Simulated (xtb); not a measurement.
# Geometry relaxation of C$_{3}$H$_{2}$F$_{4}$ (part 1 of 2)

C$_{3}$H$_{2}$F$_{4}$, SMILES C=C(F)C(F)(F)F, computed with GFN2-xTB (xtb 6.7.1 later snapshot).

The geometry comes from this level: PBE0-D4/def2-TZVP.

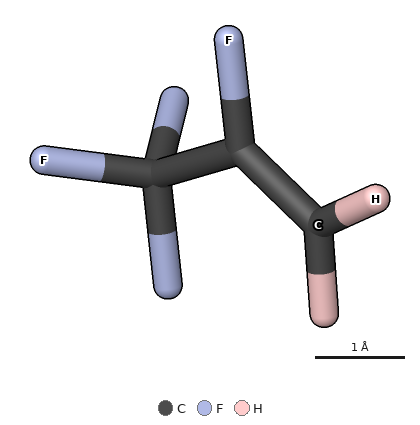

**Figure 1.** The structure as given in the input (stick view, seen at a tilt).

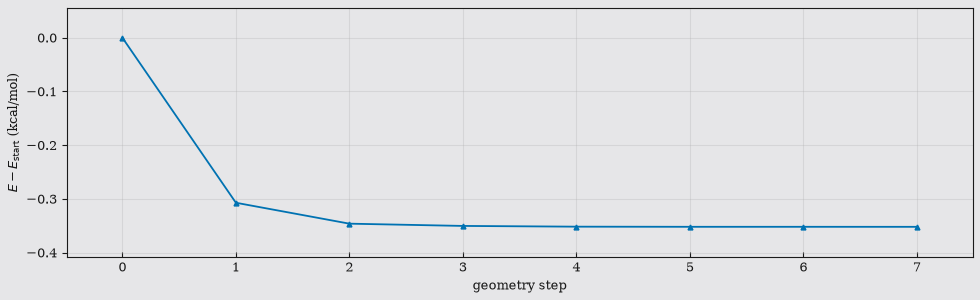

**Figure 2.** Progress of the relaxation, step by step (steps are counted from 0).

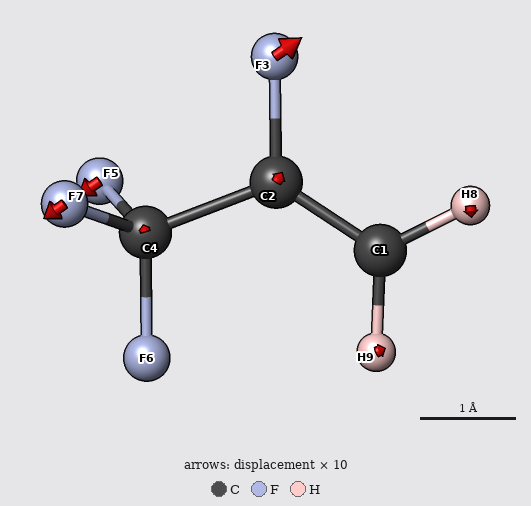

**Figure 3.** The starting structure with the displacements as red arrows, magnified 10 times (ball-and-stick view, seen at a tilt). The two geometries are laid on each other by the best rigid fit. The largest move after the best rigid fit is that of F3, 0.037 Å. Largest moves by element: F 0.037 Å, H 0.013 Å, C 0.013 Å. Among the contacts that change: C2–F3 1.331 → 1.340 Å, C2–C4 1.505 → 1.515 Å, C1–H8 1.082 → 1.075 Å, C1–H9 1.079 → 1.074 Å. Over 7 geometry steps the energy falls by 0.35 kcal/mol. (Atoms are counted from 1 in the order of the input.)

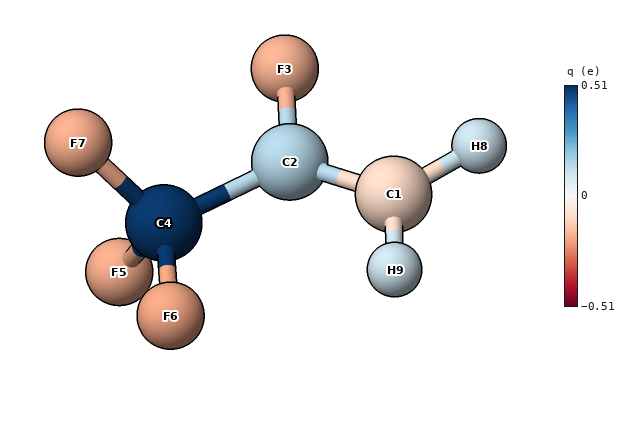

**Figure 4.** Mulliken charges, as the colour of each atom (ball-and-stick view, seen at a tilt; atoms are numbered from 1 in the order of the input). By element: C −0.10 to +0.49, F −0.20 to −0.18 and H +0.10 to +0.11 e.

These pictures come from the run below.

The input (geom.xyz)
```
9
start
C      0.14130000    -0.94220000     1.07360000
C     -0.03470000    -0.52570000    -0.16170000
F     -0.22580000    -1.35310000    -1.18600000
C     -0.05050000     0.90930000    -0.61520000
F     -1.21890000     1.21680000    -1.18420000
F      0.14330000     1.73970000     0.40760000
F      0.90560000     1.13400000    -1.51980000
H      0.13610000    -1.99940000     1.30200000
H      0.29220000    -0.22570000     1.86680000
```

Launched with:
```bash
xtb geom.xyz -o vtight | tee out.txt
```

Output
```
* xtb version 6.7.1
   ID    Z sym.   atoms
    1    6 C      1, 2, 4
    2    9 F      3, 5-7
    3    1 H      8, 9

           -------------------------------------------------
          |                Calculation Setup                |
           -------------------------------------------------

          program call               : xtb geom.xyz -o vtight
          coordinate file            : geom.xyz
          omp threads                :                     1

           -------------------------------------------------
          |                 G F N 2 - x T B                 |
           -------------------------------------------------

      * Hamiltonian:
        H0-scaling (s, p, d)           1.850000    2.230000    2.230000
        zeta-weighting                 0.500000
      * Dispersion:
        s8                             2.700000
        a1                             0.520000
        a2                             5.000000
        s9                             5.000000
      * Repulsion:
        kExp                           1.500000    1.000000
        rExp                           1.000000
      * Coulomb:
        alpha                          2.000000
        third order                    shell-resolved
        anisotropic                    true
        a3                             3.000000
        a5                             4.000000
        cn-shift                       1.200000
        cn-exp                         4.000000
        max-rad                        5.000000

          ...................................................
          :                      SETUP                      :
          :.................................................:
          :  # basis functions                  30          :
          :  # atomic orbitals                  30          :
          :  # shells                           16          :
          :  # electrons                        42          :
          :  max. iterations                   250          :
          :  Hamiltonian                  GFN2-xTB          :
          :  restarted?                      false          :
          :  GBSA solvation                  false          :
          :  PC potential                    false          :
          :  electronic temp.          300.0000000     K    :
          :  accuracy                    1.0000000          :
          :  -> integral cutoff          0.2500000E+02      :
          :  -> integral neglect         0.1000000E-07      :
          :  -> SCF convergence          0.1000000E-05 Eh   :
          :  -> wf. convergence          0.1000000E-03 e    :
          :  Broyden damping             0.4000000          :
          :  net charge                          0          :
          :  unpaired electrons                  0          :
          ...................................................

 iter      E             dE          RMSdq      gap      omega  full diag
   1    -26.4267492 -0.264267E+02  0.527E+00    5.47       0.0  T
   2    -26.4749941 -0.482449E-01  0.355E+00    5.27       1.0  T
   3    -26.4797198 -0.472570E-02  0.190E+00    5.28       1.0  T
   4    -26.4872981 -0.757826E-02  0.817E-01    5.27       1.0  T
   5    -26.4895575 -0.225945E-02  0.973E-02    5.27       1.0  T
   6    -26.4895641 -0.657866E-05  0.441E-02    5.26       1.0  T
   7    -26.4895663 -0.221020E-05  0.127E-02    5.26       2.6  T
   8    -26.4895663 -0.459499E-07  0.215E-03    5.26      15.5  T
   9    -26.4895664 -0.132234E-07  0.994E-04    5.26      33.5  T
  10    -26.4895664 -0.436559E-08  0.214E-04    5.26     155.7  T

   *** convergence criteria satisfied after 10 iterations ***

         #    Occupation            Energy/Eh            Energy/eV
      -------------------------------------------------------------
         1        2.0000           -0.9019928             -24.5445
       ...           ...                  ...                  ...
        15        2.0000           -0.5600518             -15.2398
        16        2.0000           -0.5548988             -15.0996
        17        2.0000           -0.5541811             -15.0800
        18        2.0000           -0.5512455             -15.0002
        19        2.0000           -0.5235307             -14.2460
        20        2.0000           -0.4972637             -13.5312
        21        2.0000           -0.4744176             -12.9096 (HOMO)
        22                         -0.2810381              -7.6474 (LUMO)
        23                         -0.0044506              -0.1211
        24                          0.0138856               0.3778
        25                          0.0854823               2.3261
        26                          0.0857104               2.3323
       ...                                ...                  ...
        30                          0.5682356              15.4625
      -------------------------------------------------------------
                  HL-Gap            0.1933795 Eh            5.2621 eV
             Fermi-level           -0.3777278 Eh          -10.2785 eV

 SCC (total)                   0 d,  0 h,  0 min,  0.004 sec
 SCC setup                      ...        0 min,  0.000 sec (  1.670%)
 Dispersion                     ...        0 min,  0.000 sec (  0.971%)
 classical contributions        ...        0 min,  0.000 sec (  0.149%)
 integral evaluation            ...        0 min,  0.000 sec ( 13.355%)
 iterations                     ...        0 min,  0.002 sec ( 54.618%)
 molecular gradient             ...        0 min,  0.001 sec ( 26.647%)
 printout                       ...        0 min,  0.000 sec (  2.349%)

         :::::::::::::::::::::::::::::::::::::::::::::::::::::
         ::                     SUMMARY                     ::
         :::::::::::::::::::::::::::::::::::::::::::::::::::::
         :: total energy             -26.338309498567 Eh    ::
         :: gradient norm              0.016506199626 Eh/a0 ::
         :: HOMO-LUMO gap              5.262125206670 eV    ::
         ::.................................................::
         :: SCC energy               -26.489564372384 Eh    ::
         :: -> isotropic ES            0.051770944045 Eh    ::
         :: -> anisotropic ES          0.001696001141 Eh    ::
         :: -> anisotropic XC         -0.020723553253 Eh    ::
         :: -> dispersion             -0.004502369005 Eh    ::
         :: repulsion energy           0.151254873817 Eh    ::
         :: add. restraining           0.000000000000 Eh    ::
         :: total charge              -0.000000000000 e     ::
         :::::::::::::::::::::::::::::::::::::::::::::::::::::

      -----------------------------------------------------------
     |                   =====================                   |
     |                        A N C O P T                        |
     |                   =====================                   |
     |               Approximate Normal Coordinate               |
     |                Rational Function Optimizer                |
      -----------------------------------------------------------

          ...................................................
          :                      SETUP                      :
          :.................................................:
          :   optimization level         verytight          :
          :   max. optcycles                   200          :
          :   ANC micro-cycles                  20          :
          :   degrees of freedom                21          :
          :.................................................:
          :   RF solver                   davidson          :
          :   write xtbopt.log                true          :
          :   linear?                        false          :
          :   energy convergence         0.1000000E-06 Eh   :
          :   grad. convergence          0.2000000E-03 Eh/α :
          :   maximum RF displ.          1.0000000          :
          :   Hlow (freq-cutoff)         0.1000000E-01      :
          :   Hmax (freq-cutoff)         5.0000000          :
          :   S6 in model hess.         20.0000000          :
          ...................................................

generating ANC from exact Hessian ...
Using Lindh-Hessian (1995)
 Shifting diagonal of input Hessian by    0.0000000000000000
 Lowest  eigenvalues of input Hessian
    0.000000    0.000000    0.000000    0.000000    0.000000    0.000000
    0.013049    0.016886    0.030253    0.048744    0.087806    0.089840
    0.110480    0.122417    0.214151    0.226683    0.286684    0.289411
 Highest eigenvalues
    1.202665    1.335564    1.735732    1.752369    1.826916    2.108112

........................................................................
.............................. CYCLE    1 ..............................
........................................................................

 iter      E             dE          RMSdq      gap      omega  full diag
   1    -26.4895664 -0.264896E+02  0.717E-05    5.26       0.0  T
   2    -26.4895664 -0.145342E-10  0.380E-05    5.26     878.3  T
   3    -26.4895664 -0.103526E-10  0.206E-05    5.26    1620.0  T
     SCC iter.                  ...        0 min,  0.001 sec
     gradient                   ...        0 min,  0.001 sec
 * total energy  :   -26.3383095 Eh     change       -0.6956213E-10 Eh
   gradient norm :     0.0165054 Eh/α   predicted     0.0000000E+00 (-100.00%)
   displ. norm   :     0.0709467 α      lambda       -0.7689318E-03
   maximum displ.:     0.0506740 α      in ANC's #6, #8, #9, ...

........................................................................
.............................. CYCLE    2 ..............................
........................................................................

 iter      E             dE          RMSdq      gap      omega  full diag
   1    -26.4883811 -0.264884E+02  0.885E-02    5.23       0.0  T
   2    -26.4883875 -0.645588E-05  0.730E-02    5.23       1.0  T
   3    -26.4883985 -0.110189E-04  0.360E-02    5.23       1.0  T
   4    -26.4883994 -0.830928E-06  0.938E-03    5.22       3.6  T
   5    -26.4883997 -0.273979E-06  0.344E-03    5.22       9.7  T
   6    -26.4883997 -0.171123E-07  0.588E-04    5.22      56.7  T
   7    -26.4883997 -0.174357E-09  0.252E-04    5.22     132.3  T
     SCC iter.                  ...        0 min,  0.001 sec
     gradient                   ...        0 min,  0.001 sec
 * total energy  :   -26.3387989 Eh     change       -0.4894332E-03 Eh
   gradient norm :     0.0058276 Eh/α   predicted    -0.3863996E-03 ( -21.05%)
   displ. norm   :     0.0353865 α      lambda       -0.1096523E-03
   maximum displ.:     0.0255761 α      in ANC's #6, #3, #8, ...

........................................................................
.............................. CYCLE    3 ..............................
........................................................................

 iter      E             dE          RMSdq      gap      omega  full diag
   1    -26.4879671 -0.264880E+02  0.421E-02    5.22       0.0  T
   2    -26.4879688 -0.173721E-05  0.333E-02    5.22       1.0  T
   3    -26.4879714 -0.257462E-05  0.167E-02    5.22       2.0  T
   4    -26.4879716 -0.228377E-06  0.472E-03    5.22       7.1  T
   5    -26.4879717 -0.680477E-07  0.147E-03    5.22      22.6  T
   6    -26.4879717 -0.318281E-08  0.338E-04    5.22      98.6  T
   7    -26.4879717 -0.561755E-10  0.137E-04    5.22     243.1  T
     SCC iter.                  ...        0 min,  0.001 sec
     gradient                   ...        0 min,  0.001 sec
 * total energy  :   -26.3388610 Eh     change       -0.6207123E-04 Eh
   gradient norm :     0.0021498 Eh/α   predicted    -0.5489352E-04 ( -11.56%)
   displ. norm   :     0.0121711 α      lambda       -0.9600268E-05
   maximum displ.:     0.0090834 α      in ANC's #3, #6, #7, ...

........................................................................
.............................. CYCLE    4 ..............................
........................................................................

 iter      E             dE          RMSdq      gap      omega  full diag
   1    -26.4878784 -0.264879E+02  0.124E-02    5.22       0.0  T
   2    -26.4878785 -0.902322E-07  0.786E-03    5.22       4.2  T
   3    -26.4878785 -0.173200E-07  0.546E-03    5.22       6.1  T
   4    -26.4878786 -0.916985E-07  0.995E-04    5.22      33.5  T
   5    -26.4878786 -0.192272E-08  0.236E-04    5.22     141.1  T
     SCC iter.                  ...        0 min,  0.001 sec
     gradient                   ...        0 min,  0.001 sec
 * total energy  :   -26.3388677 Eh     change       -0.6699537E-05 Eh
   gradient norm :     0.0012838 Eh/α   predicted    -0.4801620E-05 ( -28.33%)
   displ. norm   :     0.0126823 α      lambda       -0.4158472E-05
   maximum displ.:     0.0090146 α      in ANC's #3, #7, #6, ...

........................................................................
.............................. CYCLE    5 ..............................
........................................................................

 iter      E             dE          RMSdq      gap      omega  full diag
   1    -26.4878578 -0.264879E+02  0.128E-02    5.22       0.0  T
   2    -26.4878579 -0.116201E-06  0.762E-03    5.22       4.4  T
   3    -26.4878579  0.169045E-07  0.338E-03    5.22       9.8  T
   4    -26.4878579 -0.321195E-07  0.140E-03    5.22      23.7  T
   5    -26.4878579 -0.841947E-08  0.189E-04    5.22     176.0  T
   6    -26.4878579 -0.144848E-09  0.690E-05    5.22     482.8  T
     SCC iter.                  ...        0 min,  0.001 sec
     gradient                   ...        0 min,  0.001 sec
 * total energy  :   -26.3388699 Eh     change       -0.2195793E-05 Eh
   gradient norm :     0.0005734 Eh/α   predicted    -0.2080279E-05 (  -5.26%)
   displ. norm   :     0.0048568 α      lambda       -0.5939277E-06
   maximum displ.:     0.0038807 α      in ANC's #3, #2, #6, ...
```

The xtb run behind this (9 atoms in its input) needed 0.05 s of wall time on one thread of Arm Neoverse V2. The host was shared with other jobs, which can slow a run.
